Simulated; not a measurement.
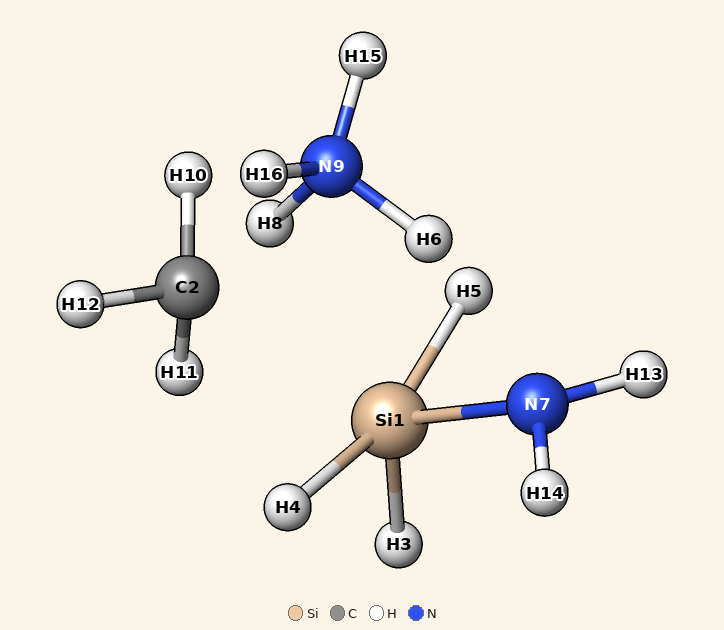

Sticks follow a distance rule. Harmonic vibrations computed with RKS PBE0-D4/def2-TZVP at a stationary point of the same level.

Question: How many imaginary frequencies does it have?

Answer: A first-order saddle point: one imaginary frequency, 955i cm⁻¹.

Question: List the wavenumbers.

Answer: 42 modes: 955i, 53, 188, 289, 299, 301, 386, 387, 436, 446, 597, 608, 666, 683, 691, 757, 893, 914, 947, 1084, 1103, 1106, 1237, 1326, 1375, 1439, 1546, 1556, 1587, 1692, 1717, 1872, 1909, 2114, 2869, 2991, 3055, 3107, 3518, 3550, 3624, 3641 cm⁻¹.

The PBE0-D4/def2-TZVP vibrational analysis behind this (16 atoms in its input) took 1.9 min of wall time on 8 threads of Arm Neoverse V2. The host was shared, and the program was a development build.
